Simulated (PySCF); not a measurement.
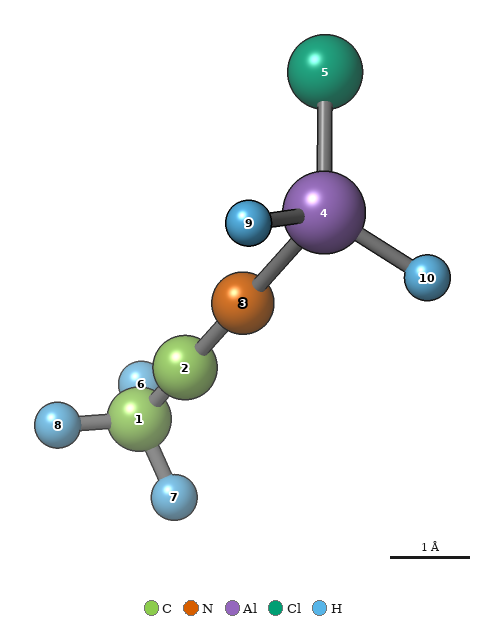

Fig. 1: The structure as given in the input (ball-and-stick view, seen at a tilt; atoms are numbered from 1 in the order of the input). Sticks mark near contacts. Bond lengths as drawn: Al–Cl 2.04 Å, Al–H 1.55 Å, Al–N 2.01 Å, C–C 1.14 Å, C–H 1.09 Å and C–N 1.43 Å.

**Run report: C₂H₅AlClN, excited-state calculation**

- system: C₂H₅AlClN, SMILES CC#[N+][AlH2-][Cl]
- method: TDA KT2/def2-SVPD, vertical, gas phase, core orbitals frozen in the response (PySCF 2.14.0)

Some settings of this run were made unusual or wrong on purpose. The geometry was changed on purpose from one at this level: GFN2-xTB, altered.

What the program printed
```
final grid: 83904 points
cycle   1  E = -843.9504002042  dE =  5.743e-01  |g| = 5.583e-01  |ddm| = 1.318e+01
cycle   2  E = -842.8914273395  dE =  1.059e+00  |g| = 1.876e+00  |ddm| = 4.344e+00
cycle   3  E = -843.9929235630  dE = -1.101e+00  |g| = 5.244e-01  |ddm| = 2.739e+00
cycle   4  E = -844.0584778716  dE = -6.555e-02  |g| = 4.728e-02  |ddm| = 1.188e+00
cycle   5  E = -844.0582163001  dE =  2.616e-04  |g| = 5.619e-02  |ddm| = 2.373e-01
cycle   6  E = -844.0590766885  dE = -8.604e-04  |g| = 1.461e-02  |ddm| = 7.814e-02
converged SCF energy = -844.0590766885

Static polarisability (au): isotropic 91.776, principal 63.971 71.611 139.746

Singlet excitations
state   eV       nm        f      main configurations
  1   2.4803    499.9   0.00051   H->L 1.00
  2   2.8693    432.1   0.06509   H->L+1 0.92
  3   3.5684    347.5   0.00465   H-1->L 0.97
  4   3.6045    344.0   0.00082   H-1->L+1 0.98
  5   3.8063    325.7   0.00013   H-2->L 0.94
  6   3.8828    319.3   0.00265   H-2->L+1 0.64, H-3->L 0.34

Triplet excitations (Tamm-Dancoff, eV): 2.2855 2.3896
```

This output came from the following input.

The input
```
{"job": {"kind": "uv", "xc": "KT2", "basis": "def2-SVPD", "nstates": 6, "ntriplets": 2, "tda": true, "scf": {"conv": 0.001, "max_cycle": 77}}, "charge": 0, "multiplicity": 1}
C     -2.185179     0.181237     0.158223
C     -1.056485     0.085010     0.053588
N      0.361567    -0.036341    -0.083775
Al     2.350945    -0.202992    -0.271433
Cl     2.947862    -0.053581     1.675969
H     -2.422732     0.658889     1.108986
H     -2.575183     0.785729    -0.660929
H     -2.638046    -0.809913     0.125502
H      2.375042    -1.612383    -0.919571
H      2.568918     1.033056    -1.182929
```

The first line tells a small driver script what to run in PySCF; the rest is the geometry in Å.

Launch command:
```bash
OMP_NUM_THREADS=1 python <driver script> task.json out
```

Outcome

- outcome: converged
- total energy: −844.059077 hartree
- HOMO: −5.92 eV
- LUMO: −3.47 eV
- dipole moment: 9.64 D
- mean polarisability: 91.78 a.u.
- lowest singlet excitation: 2.48 eV
- hardware: 1 CPU thread, shared host
- wall time: 9.2 s
- peak memory: 0.49 GiB

What went wrong

Some settings of this run were drawn to be unusual or wrong. It converged; results that depend on the unusual settings are not reference values.

Hardware used: one thread of Intel Xeon Platinum 8488C. The machine was shared with other jobs.
